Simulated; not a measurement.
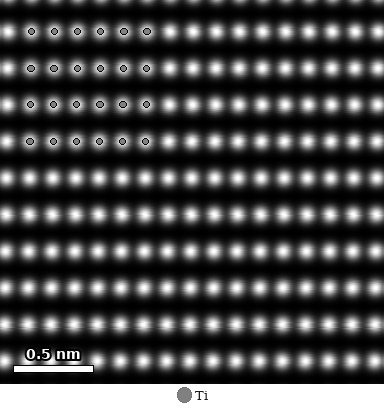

Dark-field STEM-like image of Ti (P6_3/mmc, No. 194) along [210]. Simulation: incoherent imaging, intensity Z^1.6 per atom, probe width 0.75 Å, thin sample. The probe carries 25 % of its weight in a tail 2.5 times as wide. The display is stretched by a gamma of 0.8; percentages refer to the linear signal. A slight drift was added. Structure: the end point of a relaxation at fixed volume with DFT r2SCAN, scalar-relativistic, plane waves, PAW.

Coloured dots in one corner mark the columns of the model.

Q: Describe what the image shows.

A: The columns repeat on a rectangular net of 1.47 × 2.32 Å (plane group p2mm). All columns are alike (Ti). The shortest distance between visible columns is 1.47 Å in projection. Along the beam the structure repeats every 5.08 Å (by the cell; the image doesn't show it).

Timing: a run of the r2SCAN fixed-volume relaxation behind this (2 atoms in its input) took 1.7 s on 8 threads (processor not recorded). The program was a development build.
